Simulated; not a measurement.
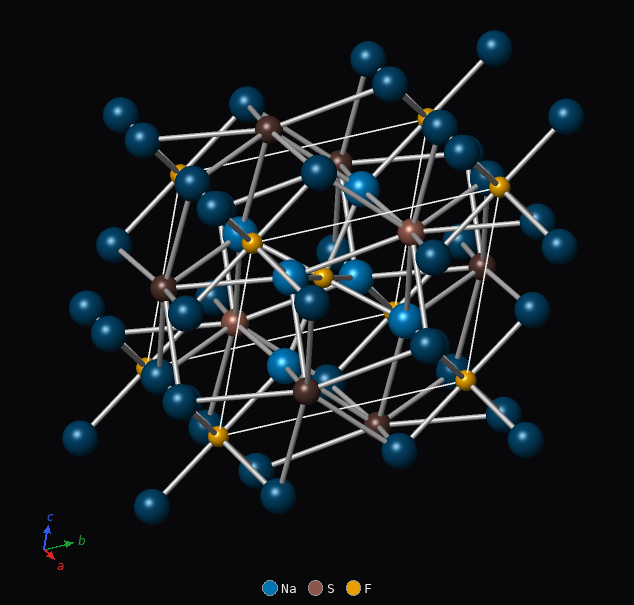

Ball-and-stick drawing of the structure, looking slightly off an axis. The frame is the simulation cell; atoms at its boundary are shown with their periodic copies. Periodic images bonded to atoms of the box are shown as well, in fainter colours.

```xyz
10
Lattice="3.2091 1.8528 5.0341 -3.2091 1.8528 5.0341 0.0000 -3.7056 5.0341" Properties=species:S:1:pos:R:3 pbc="T T T"
Na    1.8158   -0.5606    8.8097
Na   -0.4224    1.8528    8.8097
Na   -1.3934   -1.2922    8.8097
Na   -1.8158    0.5606    6.2926
Na    0.4224   -1.8528    6.2926
Na    1.3934    1.2922    6.2926
S     0.0000    0.0000   11.3267
S     0.0000    0.0000    3.7756
F     0.0000    0.0000    7.5511
F     0.0000    0.0000    0.0000
```

Electronic-structure method: DFT LDA, scalar-relativistic, plane waves, PAW. Parameters: a cutoff energy of 420 eV, the zone sampled with 6×6×6 points, Gaussian smearing of 0.02 eV, no spin polarisation.

### What charge does Bader's analysis assign to each element?

Na +0.83 e; S -1.57 e; F -0.91 e.

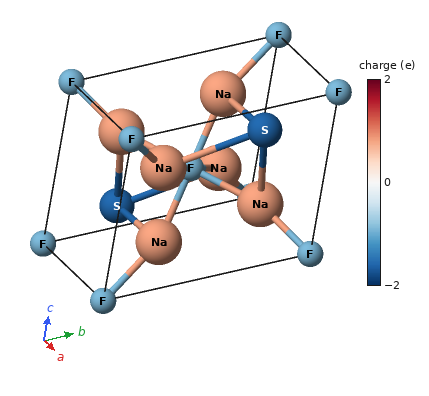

The atoms coloured by those charges.

It goes back to a structure type filled with these elements by a generator (whether the compound takes this form wasn't checked). Earlier steps of the study may have refined or changed the cell and positions. It was run through an electronic-structure code as a DFT input.

Cost: the LDA single point behind this (10 atoms in its input) took 2.1 min of wall time on one thread of Arm Neoverse V2, with a peak memory of 0.83 GiB. Command: `dft run input.yaml --threads 1 --pin off --max-ram 2560MiB --backend cpu --events-out ev --progress --plain --runs-dir out`. The host was shared, so the time is rough. The program was a development build.
